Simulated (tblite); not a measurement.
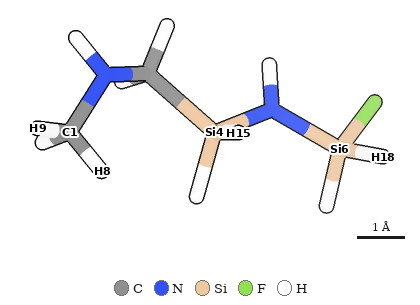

Fig. 1: The input geometry (stick view, seen at a tilt; atoms are numbered from 1 in the order of the input).

C2H11FN2Si2: frequency calculation

C2H11FN2Si2, SMILES CNC[SiH2]N[SiH2]F, computed with GFN2-xTB harmonic vibrations, gas phase (tblite 0.8.0).

It belongs to a series of runs on one base structure; here: H on C replaced by NHCH3.

**Input file**
```
{"job": {"kind": "ir", "xc": "GFN2-xTB", "basis": "xTB"}, "charge": 0, "multiplicity": 1}
C     -2.942855    -0.084689    -0.392179
N     -2.134316     0.895026     0.297466
C     -0.820910     1.080993    -0.300232
Si     0.282280    -0.455332    -0.064817
N      1.912980     0.067944    -0.334276
Si     3.331496    -0.898414    -0.429090
F      4.524190     0.166851    -0.612672
H     -2.477355    -1.063395    -0.284466
H     -3.930073    -0.114920     0.066311
H     -3.059298     0.123387    -1.467724
H     -2.630333     1.782995     0.302825
H     -0.360861     1.937729     0.198129
H     -0.894522     1.340681    -1.370876
H      0.034728    -1.503473    -1.063358
H      0.110499    -0.999337     1.286342
H      2.082576     1.060199    -0.290515
H      3.341189    -1.723271    -1.624828
H      3.621827    -1.606656     0.807541
```

The first line tells a small driver script what to run in tblite; the rest is the geometry in Å.

Machine: 1 CPU thread, shared host.

Command:
```bash
OMP_NUM_THREADS=1 python <driver script> task.json out
```

**Output**
```
mode    cm-1     km/mol
  1      24.3      3.31
  2      33.1      0.44
  3      70.6      1.98
  4      75.9      3.28
  5     111.6      4.25
  6     181.4      3.51
  7     194.4      4.83
  8     232.1     74.22
  9     250.0      4.74
 10     268.8     10.35
 11     406.2      6.14
 12     478.6     41.21
 13     539.0    140.12
 14     545.8     49.00
 15     613.4     37.93
 16     695.2    103.47
 17     717.7    328.75
 18     736.8     52.92
 19     745.1    142.83
 20     780.5     70.76
 21     792.1    231.12
 22     817.9    462.20
 23     827.4     55.35
 24     857.3     33.26
 25     978.9     11.66
 26     997.1    268.35
 27    1102.7      2.80
 28    1114.6      6.86
 29    1183.8     15.03
 30    1192.6    398.03
 31    1241.6     28.47
 32    1300.8      3.86
 33    1404.1      2.68
 34    1423.5      3.97
 35    1471.2      2.56
 36    1488.5      3.76
 37    1502.7      4.02
 38    2202.2    380.38
 39    2232.1    174.98
 40    2313.8    438.60
 41    2348.2    165.78
 42    2795.7     93.02
 43    2843.1    113.58
 44    2957.8     53.90
 45    3014.4     44.89
 46    3018.0     38.66
 47    3329.2     26.68
 48    3471.3      1.30
```

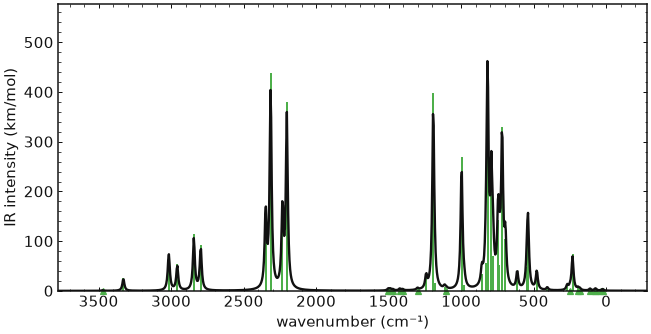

Fig. 2: Harmonic infrared spectrum, unscaled: sticks (degenerate modes added up, dark ones marked on the axis) with a Lorentzian envelope of 16 cm⁻¹ full width, scaled to the tallest stick. 48 modes from 24 to 3471 cm⁻¹, none imaginary. The strongest line is at 818 cm⁻¹ (462 km/mol).

**Key numbers**

```csv
quantity,value
outcome,converged
total energy,−653.7762 eV
zero-point energy,82.8050 kcal/mol
wall time,1.2 s
peak memory,0.18 GiB
```

Hardware used: one thread of Arm Neoverse N1. The machine was shared with other jobs.
